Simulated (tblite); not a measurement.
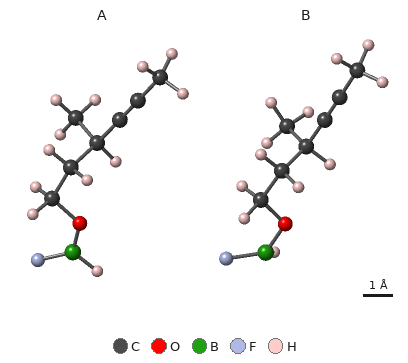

Two geometries of C$_{7}$H$_{12}$BFO, drawn at one scale. One is the start of a relaxation, the other its converged end. A ball-and-stick model, seen from a free direction.

All numbers below come from tblite 0.8.0, GFN2-xTB geometry optimisation, gas phase. 

Question: Which of the two is the end point?

Answer: Structure A is the relaxed one. After 150 geometry steps the energy has fallen by 150.0 kJ/mol. The largest move after the best rigid fit is that of an H atom, 1.51 Å. By element the largest moves are H 1.51 Å, F 0.75 Å, B 0.43 Å, C 0.41 Å, O 0.17 Å. Near-neighbour distances that change, for instance: B–O 1.468 → 1.316 Å, B–F 1.453 → 1.338 Å, C–C 1.484 → 1.538 Å, C–H 1.128 → 1.090 Å. Among the angles between lasting bonds that change: C–O–B 112.9° → 124.5°, O–B–H 113.0° → 120.2°, H–C–H 114.0° → 108.3°. The run took 2 s on 1 thread of Arm Neoverse N1 (shared host).
